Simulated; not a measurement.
Ge2PdS3

```
Ge Pd S
1.0
     6.79825    0.00000    0.00000
    -3.39912    5.88746    0.00000
     0.00000    0.00000    9.14952
Ge Pd S
6 3 9
Direct
  0.00000 0.00000 0.17873
  0.66667 0.33333 0.51207
  0.33333 0.66667 0.84540
  0.66667 0.33333 0.15460
  0.33333 0.66667 0.48793
  0.00000 0.00000 0.82127
  0.33333 0.66667 0.16667
  0.00000 0.00000 0.50000
  0.66667 0.33333 0.83333
  0.50000 0.00000 0.00000
  0.16667 0.33333 0.33333
  0.83333 0.66667 0.66667
  0.50000 0.50000 0.00000
  0.16667 0.83333 0.33333
  0.83333 0.16667 0.66667
  0.00000 0.50000 0.00000
  0.66667 0.83333 0.33333
  0.33333 0.16667 0.66667
```

Space group R-3m; a cell that goes back to a database of computed crystals (as listed there, or changed since), not necessarily the ambient phase; started from the Mg2SiNi3-166 prototype, which need not be the ambient phase.

Theory: DFT, r2SCAN+rVV10, plane waves, PAW.

Predict the valence pseudo-density and electron localisation function between the atoms.

Answer. Ge–S (2.42 Å): ρ at the midpoint is about 0.49 e/Å³; the ELF peaks at about 0.85 in the valence shell of S, 0.8 Å from its nucleus, and is about 0.60 at the midpoint.

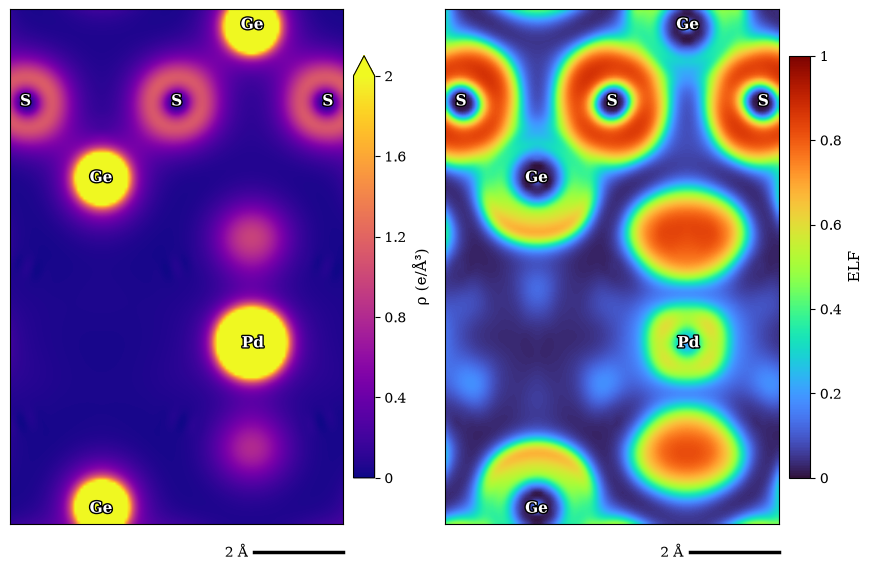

Computed valence pseudo-density and electron localisation function on the (011) plane of the conventional cell, in this order. Atoms just off the plane (S, 0.8 Å away) can leave unmarked features too.

Core electrons are frozen (PAW), and the valence fields are smoothed inside the atomic spheres.

Timing: the r2SCAN+rVV10 relaxation behind this (6 atoms in its input) took 67 s (wall time) on 2 threads of Arm Neoverse V2, with a peak memory of 0.93 GiB. Command: `dft run input.yaml --threads 2 --pin off --max-ram 2211MiB --backend cpu --events-out ev --progress --plain --runs-dir out`. The host was shared with other jobs. The program was a development build.
